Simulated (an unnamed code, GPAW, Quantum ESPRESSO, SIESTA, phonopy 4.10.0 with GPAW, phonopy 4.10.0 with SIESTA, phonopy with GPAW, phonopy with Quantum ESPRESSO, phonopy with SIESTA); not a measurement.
# SrLiH3 (Pm-3m): modes at Γ in several programs, part 2 of 2

Aim: the zone-centre modes of SrLiH3 (Pm-3m) from the forces on displaced atoms, in more than one program.

Quantum ESPRESSO 7.5; DFT LDA, plane waves, GBRV ultrasoft pseudopotentials (first level; the others are named where they enter).

So far, highest optical zone-centre mode (no LO-TO term) (cm⁻¹): step 5 (force constants by phonopy, Quantum ESPRESSO LDA (own cell)) 1334.

The structure was built from a prototype and need not be the compound's stable phase.

**7. Force constants by phonopy, GPAW LDA**

Level of this step: DFT LDA, scalar-relativistic, plane waves, GPAW PAW setups (phonopy 4.10.0 with GPAW).

Contents of phonons.py:

```python
import numpy as np
import phonopy

ph = phonopy.load('phonopy_disp.yaml', produce_fc=False, is_nac=False)
f = np.load('forces.npy')
ph.forces = f - f.mean(axis=1, keepdims=True)
ph.produce_force_constants()
ph.symmetrize_force_constants()
ph.run_qpoints([[0, 0, 0]])
print('THz', np.round(ph.qpoints.frequencies[0], 3))
ph.set_irreps([0, 0, 0], degeneracy_tolerance=0.05)
ph.show_irreps()
```

Started as:

```sh
python phonons.py
```

The program printed:

```text
THz [-13.454 -13.454 -13.454 -13.302 -13.302 -13.302  -0.      0.      0.
   6.913   6.913   6.913  40.239  40.239  40.239]

-------------------------------
  Irreducible representations
-------------------------------
q-point: [0. 0. 0.]
Point group: m-3m
Point group at q-point: m-3m

Original rotation matrices:

     1         2         3         4         5         6
 --------  --------  --------  --------  --------  --------
  1  0  0  -1  0  0   0 -1  0   0  1  0  -1  0  0   1  0  0
  0  1  0   0 -1  0   1  0  0  -1  0  0   0 -1  0   0  1  0
  0  0  1   0  0 -1   0  0  1   0  0 -1   0  0  1   0  0 -1

     7         8         9        10        11        12
 --------  --------  --------  --------  --------  --------
  0  1  0   0 -1  0   1  0  0  -1  0  0   0 -1  0   0  1  0
 -1  0  0   1  0  0   0 -1  0   0  1  0  -1  0  0   1  0  0
  0  0  1   0  0 -1   0  0 -1   0  0  1   0  0 -1   0  0  1

    13        14        15        16        17        18
 --------  --------  --------  --------  --------  --------
 -1  0  0   1  0  0   0  1  0   0 -1  0   0  0  1   0  0 -1
  0  1  0   0 -1  0   1  0  0  -1  0  0   1  0  0  -1  0  0
  0  0 -1   0  0  1   0  0 -1   0  0  1   0  1  0   0 -1  0

    19        20        21        22        23        24
 --------  --------  --------  --------  --------  --------
  0  0  1   0  0 -1   0  0  1   0  0 -1   0  0  1   0  0 -1
  0 -1  0   0  1  0  -1  0  0   1  0  0   0  1  0   0 -1  0
  1  0  0  -1  0  0   0 -1  0   0  1  0  -1  0  0   1  0  0

    25        26        27        28        29        30
 --------  --------  --------  --------  --------  --------
  0  0 -1   0  0  1   0  0 -1   0  0  1   0  0 -1   0  0  1
  1  0  0  -1  0  0   0 -1  0   0  1  0  -1  0  0   1  0  0
  0 -1  0   0  1  0  -1  0  0   1  0  0   0  1  0   0 -1  0

    31        32        33        34        35        36
 --------  --------  --------  --------  --------  --------
  0  0 -1   0  0  1   0  1  0   0 -1  0   1  0  0  -1  0  0
[...]
37        38        39        40        41        42
 --------  --------  --------  --------  --------  --------
[...]
43        44        45        46        47        48
 --------  --------  --------  --------  --------  --------
[...]
Transformation matrix:

 1.000  0.000  0.000
 0.000  1.000  0.000
 0.000  0.000  1.000

Rotation matrices after transformation matrix:

     E         i        C4        S4       C4^2       sgh
 --------  --------  --------  --------  --------  --------
[...]
C4        S4       C4^2       sgh       C2        sgd
 --------  --------  --------  --------  --------  --------
[...]
C4^2       sgh       C2        sgd       C3        S6
 --------  --------  --------  --------  --------  --------
[...]
C2        sgd       C3        S6        C4        S4
 --------  --------  --------  --------  --------  --------
[...]
C3        S6        C2        sgd       C3        S6
 --------  --------  --------  --------  --------  --------
[...]
C4        S4        C3        S6        C4        S4
 --------  --------  --------  --------  --------  --------
[...]
0  1  0   0 -1  0   0  0  1   0  0 -1   0  0  1   0  0 -1
  1  0  0  -1  0  0   1  0  0  -1  0  0   0 -1  0   0  1  0

    C3        S6        C2        sgd       C3        S6
 --------  --------  --------  --------  --------  --------
  0 -1  0   0  1  0  -1  0  0   1  0  0   0 -1  0   0  1  0
  0  0  1   0  0 -1   0  0  1   0  0 -1   0  0 -1   0  0  1
 -1  0  0   1  0  0   0  1  0   0 -1  0   1  0  0  -1  0  0

    C2        sgd       C3        S6        C4        S4
 --------  --------  --------  --------  --------  --------
 -1  0  0   1  0  0   0  1  0   0 -1  0   1  0  0  -1  0  0
  0  0 -1   0  0  1   0  0 -1   0  0  1   0  0 -1   0  0  1
  0 -1  0   0  1  0  -1  0  0   1  0  0   0  1  0   0 -1  0

Character table:

  1 ( -13.454): T2u
    ( 3,   0.0) ( 3, 180.0) ( 1, 180.0) ( 1,   0.0) ( 1, 180.0) ( 1,   0.0)
    ( 1, 180.0) ( 1,   0.0) ( 1, 180.0) ( 1,   0.0) ( 1,   0.0) ( 1, 180.0)
    ( 1, 180.0) ( 1,   0.0) ( 1,   0.0) ( 1, 180.0) ( 0,   0.0) ( 0,   0.0)
    ( 1,   0.0) ( 1, 180.0) ( 0,   0.0) ( 0,   0.0) ( 1, 180.0) ( 1,   0.0)
    ( 0,   0.0) ( 0,   0.0) ( 1,   0.0) ( 1, 180.0) ( 0,   0.0) ( 0,   0.0)
    ( 1, 180.0) ( 1,   0.0) ( 0,   0.0) ( 0,   0.0) ( 1, 180.0) ( 1,   0.0)
    ( 0,   0.0) ( 0,   0.0) ( 1,   0.0) ( 1, 180.0) ( 0,   0.0) ( 0,   0.0)
    ( 1,   0.0) ( 1, 180.0) ( 0,   0.0) ( 0,   0.0) ( 1, 180.0) ( 1,   0.0)

  4 ( -13.302): T1u
    ( 3,   0.0) ( 3, 180.0) ( 1,   0.0) ( 1, 180.0) ( 1, 180.0) ( 1,   0.0)
    ( 1,   0.0) ( 1, 180.0) ( 1, 180.0) ( 1,   0.0) ( 1, 180.0) ( 1,   0.0)
    ( 1, 180.0) ( 1,   0.0) ( 1, 180.0) ( 1,   0.0) ( 0,   0.0) ( 0,   0.0)
    ( 1, 180.0) ( 1,   0.0) ( 0,   0.0) ( 0,   0.0) ( 1,   0.0) ( 1, 180.0)
    ( 0,   0.0) ( 0,   0.0) ( 1, 180.0) ( 1,   0.0) ( 0,   0.0) ( 0,   0.0)
    ( 1,   0.0) ( 1, 180.0) ( 0,   0.0) ( 0,   0.0) ( 1,   0.0) ( 1, 180.0)
    ( 0,   0.0) ( 0,   0.0) ( 1, 180.0) ( 1,   0.0) ( 0,   0.0) ( 0,   0.0)
    ( 1, 180.0) ( 1,   0.0) ( 0,   0.0) ( 0,   0.0) ( 1,   0.0) ( 1, 180.0)

  7 (  -0.000): T1u
[...]
10 (   6.913): T1u
[...]
13 (  40.239): T1u
    ( 3,   0.0) ( 3, 180.0) ( 1,   0.0) ( 1, 180.0) ( 1, 180.0) ( 1,   0.0)
    ( 1,   0.0) ( 1, 180.0) ( 1, 180.0) ( 1,   0.0) ( 1, 180.0) ( 1,   0.0)
    ( 1, 180.0) ( 1,   0.0) ( 1, 180.0) ( 1,   0.0) ( 0,   0.0) ( 0,   0.0)
    ( 1, 180.0) ( 1,   0.0) ( 0,   0.0) ( 0,   0.0) ( 1,   0.0) ( 1, 180.0)
    ( 0,   0.0) ( 0,   0.0) ( 1, 180.0) ( 1,   0.0) ( 0,   0.0) ( 0,   0.0)
    ( 1,   0.0) ( 1, 180.0) ( 0,   0.0) ( 0,   0.0) ( 1,   0.0) ( 1, 180.0)
    ( 0,   0.0) ( 0,   0.0) ( 1, 180.0) ( 1,   0.0) ( 0,   0.0) ( 0,   0.0)
    ( 1, 180.0) ( 1,   0.0) ( 0,   0.0) ( 0,   0.0) ( 1,   0.0) ( 1, 180.0)
```

Worked out from the results:

```yaml
highest_optical_zone_centre_mode_no_lo_to_term: 1342 cm⁻¹
lowest_optical_zone_centre_mode: -448.8 cm⁻¹
```

No LO-TO term; unit eigenvectors of the mass-weighted matrix. Modes at Γ, with each element's share of the kinetic energy (negative means imaginary):

```
mode  frequency (cm⁻¹)  symmetry  Li %  Sr %  H %
   1            -448.8       T2u     0     0  100
   2            -448.8       T2u     0     0  100
   3            -448.8       T2u     0     0  100
   4            -443.7       T1u    29     0   71
   5            -443.7       T1u    29     0   71
   6            -443.7       T1u    29     0   71
   7               0.0       T1u     7    90    3
   8               0.0       T1u     7    90    3
   9               0.0       T1u     7    90    3
  10             230.6       T1u    64     9   27
  11             230.6       T1u    64     9   27
  12             230.6       T1u    64     9   27
  13            1342.2       T1u     0     1   99
  14            1342.2       T1u     0     1   99
  15            1342.2       T1u     0     1   99
```

The highest optical mode goes from 1334 cm⁻¹ in the first level to 1342 cm⁻¹ in the same cell.

**8. Side by side: Quantum ESPRESSO LDA GBRV ultrasoft 45 (own cell) and GPAW LDA 650**

Both runs label their modes, so like is set beside like.

Worked out from the results:

| Quantity | Value |
| --- | --- |
| root-mean-square difference | 3.97 cm⁻¹ |
| largest difference | 7.9 cm⁻¹ |

Optical modes, paired by symmetry label. Frequencies side by side, by row:

```
q (reciprocal lattice)  mode  Quantum ESPRESSO LDA GBRV ultrasoft 45 (own cell) (cm⁻¹)  GPAW LDA 650 (cm⁻¹)
                 0 0 0     1                                                    -448.5               -448.8
                 0 0 0     2                                                    -448.5               -448.8
                 0 0 0     3                                                    -448.5               -448.8
                 0 0 0     4                                                    -443.9               -443.7
                 0 0 0     5                                                    -443.9               -443.7
                 0 0 0     6                                                    -443.9               -443.7
                 0 0 0    10                                                     231.3                230.6
                 0 0 0    11                                                     231.3                230.6
                 0 0 0    12                                                     231.3                230.6
                 0 0 0    13                                                      1334                 1342
                 0 0 0    14                                                      1334                 1342
                 0 0 0    15                                                      1334                 1342
```

The largest difference on the solved modes is 7.9 cm⁻¹, 0.59 % of the first level's highest frequency, on a mode that goes from 1334 to 1342 cm⁻¹.

**9. Forces on displaced atoms, SIESTA LDA DZP**

Strictly confined atomic orbitals (DZP) keep the basis small; forces then carry an error of the basis and a ripple from the real-space grid.

This step: DFT LDA, numerical atomic orbitals (DZP), PseudoDojo norm-conserving pseudopotentials converted to PSML (SIESTA 5.4.2).

Contents of forces.py:

```python
import os
import numpy as np
from ase.io import read, write
from ase.units import Rydberg
from ase.calculators.siesta import Siesta
from ase.calculators.siesta.parameters import Species
from glob import glob

def calculator(label):
    return Siesta(label='siesta', directory=label, command='mpirun -n 4 siesta < PREFIX.fdf > PREFIX.out', xc='PW92', basis_set='DZP',
                  energy_shift=0.01 * Rydberg, mesh_cutoff=800 * Rydberg, spin='non-polarized', pseudo_path=os.path.abspath('pseudo'), symlink_pseudos=True,
                  species=[Species(symbol=e, basis_set='DZP', pseudopotential=e + '.psml') for e in ['Li', 'Sr', 'H']],
                  fdf_arguments={'kgrid.MonkhorstPack': ['6 0 0 0.0', '0 6 0 0.0', '0 0 6 0.0'], 'SCF.DM.Tolerance': 1e-6, 'MaxSCFIterations': 200, 'SCF.MustConverge': True,
                                 'ElectronicTemperature': '0.01 eV', 'SCF.Mixer.Weight': 0.2, 'SCF.Mixer.History': 8, 'Diag.ParallelOverK': True, 'PAO.Polarization.NonPerturbative': True,
                                 'Grid.CellSampling': ['0.5 0.5 0.0', '0.5 0.0 0.5', '0.0 0.5 0.5']})

forces = []
for name in sorted(glob('POSCAR-*')):
    atoms = read(name, format='vasp')
    atoms.calc = calculator(name.replace('POSCAR', 'disp'))
    forces.append(atoms.get_forces())
    print(name, 'energy', round(atoms.get_potential_energy(), 6), 'eV  largest force', round(float(abs(forces[-1]).max()), 5), 'eV/A', flush=True)
np.save('forces.npy', np.array(forces))
```

Contents of POSCAR:

```
Li Sr H 
 1.0000000000000000
     4.5435953000000016    0.0000000000000000    0.0000000000000000
     0.0000000000000000    4.5435953000000016    0.0000000000000000
     0.0000000000000000    0.0000000000000000    4.5435953000000016
 Li  Sr  H  
   1   1   3
Direct
  0.0000000000000000  0.0000000000000000  0.0000000000000000
  0.5000000000000000  0.5000000000000000  0.5000000000000000
  0.5000000000000000  0.5000000000000000  0.0000000000000000
  0.5000000000000000  0.0000000000000000  0.5000000000000000
  0.0000000000000000  0.5000000000000000  0.5000000000000000
```

Contents of displace.py:

```python
import phonopy
from phonopy.interface.calculator import read_crystal_structure, write_supercells_with_displacements

cell, info = read_crystal_structure('POSCAR', interface_mode='vasp')
ph = phonopy.Phonopy(cell, supercell_matrix=[1, 1, 1], primitive_matrix='P')
ph.generate_displacements(distance=0.02)
write_supercells_with_displacements('vasp', ph.supercell, ph.supercells_with_displacements)
ph.save('phonopy_disp.yaml')
print(len(ph.supercells_with_displacements), 'displaced supercells of', len(ph.supercell), 'atoms')
```

Started as:

```sh
python displace.py
python forces.py
```

The program printed:

```text
POSCAR-001 energy -1171.124932 eV  largest force 0.01738 eV/A
POSCAR-002 energy -1171.122853 eV  largest force 0.19908 eV/A
POSCAR-003 energy -1171.123938 eV  largest force 0.13321 eV/A
```

Numbers from this step:

```yaml
net_force_left_over_by_displaced_cell: 0, 1.70e-4, 2.00e-5 eV/Å
```

The largest force components lie between 0.017 and 0.20 eV/Å.

**10. Force constants by phonopy, SIESTA LDA DZP**

phonons.py is that of step 7.

Started as:

```sh
python phonons.py
```

The program printed:

```text
THz [-11.552 -11.552 -11.552 -11.414 -11.414 -11.414   0.      0.      0.
   8.126   8.126   8.126  48.084  48.084  48.084]

-------------------------------
  Irreducible representations
-------------------------------
q-point: [0. 0. 0.]
Point group: m-3m
Point group at q-point: m-3m

Original rotation matrices:

     1         2         3         4         5         6
 --------  --------  --------  --------  --------  --------
  1  0  0  -1  0  0   0 -1  0   0  1  0  -1  0  0   1  0  0
  0  1  0   0 -1  0   1  0  0  -1  0  0   0 -1  0   0  1  0
  0  0  1   0  0 -1   0  0  1   0  0 -1   0  0  1   0  0 -1

     7         8         9        10        11        12
 --------  --------  --------  --------  --------  --------
[...]
13        14        15        16        17        18
 --------  --------  --------  --------  --------  --------
[...]
37        38        39        40        41        42
[...]
43        44        45        46        47        48
[...]
Transformation matrix:

 1.000  0.000  0.000
[...]
C2        sgd       C3        S6        C4        S4
[...]
C3        S6        C2        sgd       C3        S6
[...]
C4        S4        C3        S6        C4        S4
[...]
C3        S6        C2        sgd       C3        S6
 --------  --------  --------  --------  --------  --------
[...]
C2        sgd       C3        S6        C4        S4
 --------  --------  --------  --------  --------  --------
[...]
0  0 -1   0  0  1   0  0 -1   0  0  1   0  0 -1   0  0  1
  0 -1  0   0  1  0  -1  0  0   1  0  0   0  1  0   0 -1  0

Character table:

  1 ( -11.552): T1u
    ( 3,   0.0) ( 3, 180.0) ( 1,   0.0) ( 1, 180.0) ( 1, 180.0) ( 1,   0.0)
    ( 1,   0.0) ( 1, 180.0) ( 1, 180.0) ( 1,   0.0) ( 1, 180.0) ( 1,   0.0)
    ( 1, 180.0) ( 1,   0.0) ( 1, 180.0) ( 1,   0.0) ( 0,   0.0) ( 0,   0.0)
[...]
4 ( -11.414): T2u
[...]
7 (  -0.000): T1u
[...]
10 (   8.126): T1u
[...]
13 (  48.084): T1u
[...]
( 0,   0.0) ( 0,   0.0) ( 1, 180.0) ( 1,   0.0) ( 0,   0.0) ( 0,   0.0)
    ( 1, 180.0) ( 1,   0.0) ( 0,   0.0) ( 0,   0.0) ( 1,   0.0) ( 1, 180.0)
```

Worked out from the results:

```
highest optical zone-centre mode (no LO-TO term) : 1604 cm⁻¹
lowest optical zone-centre mode                  : -385.3 cm⁻¹
```

No LO-TO term; unit eigenvectors of the mass-weighted matrix. Modes at Γ, with each element's share of the kinetic energy (negative means imaginary):

```
mode  frequency (cm⁻¹)  symmetry  Li %  Sr %  H %
   1            -385.3       T1u    39     0   61
   2            -385.3       T1u    39     0   61
   3            -385.3       T1u    39     0   61
   4            -380.7       T2u     0     0  100
   5            -380.7       T2u     0     0  100
   6            -380.7       T2u     0     0  100
   7               0.0       T1u     7    90    3
   8               0.0       T1u     7    90    3
   9               0.0       T1u     7    90    3
  10             271.1       T1u    54     9   37
  11             271.1       T1u    54     9   37
  12             271.1       T1u    54     9   37
  13            1603.9       T1u     0     1   99
  14            1603.9       T1u     0     1   99
  15            1603.9       T1u     0     1   99
```

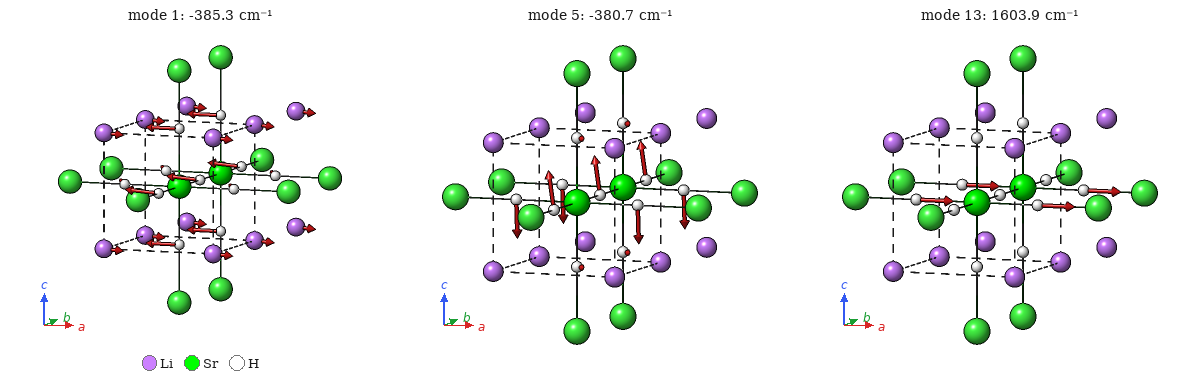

Displacement patterns of modes 1, 5 and 13 at Γ; arrows are exaggerated. 1×2×1 cells are drawn. Some periodic images of atoms are drawn too.

The highest optical mode goes from 1334 cm⁻¹ in the first level to 1604 cm⁻¹ in the same cell.

**11. The two compared: Quantum ESPRESSO LDA GBRV ultrasoft 45 (own cell) and SIESTA LDA DZP**

Worked out from the results:

* root-mean-square difference: 143.4 cm⁻¹
* largest difference: 269.6 cm⁻¹

Optical modes, paired by symmetry label. Frequencies side by side, by row:

```
q (reciprocal lattice)  mode  Quantum ESPRESSO LDA GBRV ultrasoft 45 (own cell) (cm⁻¹)  SIESTA LDA DZP (cm⁻¹)
                 0 0 0     1                                                    -448.5                 -380.7
                 0 0 0     2                                                    -448.5                 -380.7
                 0 0 0     3                                                    -448.5                 -380.7
                 0 0 0     4                                                    -443.9                 -385.3
                 0 0 0     5                                                    -443.9                 -385.3
                 0 0 0     6                                                    -443.9                 -385.3
                 0 0 0    10                                                     231.3                  271.1
                 0 0 0    11                                                     231.3                  271.1
                 0 0 0    12                                                     231.3                  271.1
                 0 0 0    13                                                      1334                   1604
                 0 0 0    14                                                      1334                   1604
                 0 0 0    15                                                      1334                   1604
```

The largest difference on the solved modes is 269.6 cm⁻¹, 20 % of the first level's highest frequency, on a mode that goes from 1334 to 1604 cm⁻¹.

**12. The ladder**

Results are set side by side.

Optical modes at the zone centre, no LO-TO term. Levels:

```
                                            level  volume (Å³/atom)  highest (cm⁻¹)  median (cm⁻¹)  lowest optical (cm⁻¹)  imaginary modes
Quantum ESPRESSO LDA GBRV ultrasoft 45 (own cell)             18.76            1334         -106.3                 -448.5                6
                                     GPAW LDA 650             18.76            1342         -106.6                 -448.8                6
                                   SIESTA LDA DZP             18.76            1604          -54.8                 -385.3                6
```

The highest mode spans 1334.3 to 1603.9 cm⁻¹ over the rows.

**13. Summary of results**

- space group after relaxation: Pm-3m
- highest and lowest optical mode, Quantum ESPRESSO LDA GBRV ultrasoft 45 (own cell): 1334 and -448 cm⁻¹
- highest and lowest optical mode, GPAW LDA 650: 1342 and -449 cm⁻¹
- highest and lowest optical mode, SIESTA LDA DZP: 1604 and -385 cm⁻¹
- highest optical zone-centre mode (no LO-TO term) (first level): 1334 cm⁻¹

What this shows: With Quantum ESPRESSO LDA the optical modes of SrLiH3 at the zone centre run from 448i to 1334 cm⁻¹, so the structure is a saddle point at this level. Without the LO-TO term the highest polar mode is the transverse one. In the first level's cell, GPAW LDA 650 misses Quantum ESPRESSO LDA GBRV ultrasoft 45 by 0.30 %, and SIESTA LDA DZP, the farthest, misses it by 11 % of its highest frequency (root mean square). GPAW LDA 650 and SIESTA LDA DZP stand 10 % apart by the same measure. Imaginary modes count as negative numbers here; near zero a small change of the force constants moves a frequency far, so these shares overstate differences in soft modes and another measure could rank the levels otherwise. Every level has imaginary modes at the zone centre, so this structure is a saddle point. No LO-TO term was added to the displaced-cell results, so polar modes near Γ lack their splitting. These are harmonic frequencies at zero temperature: anharmonic shifts and linewidths and thermal expansion are left out. The unnamed code's run uses PAW files made for PBE under another functional. The structure is a hypothetical one, built on a prototype.

[Host names and launcher messages were left out of these logs when they were recorded.]

[Logs are printed without paths, hosts, clocks, repeated set-up lines and the standing remarks that a program may print on its own settings, such as how far it seeks lower states.]

[Hosts, paths, dates, database ids (printed as entryN), source tags and the programs' standing remarks are cut or masked in the printed files.]
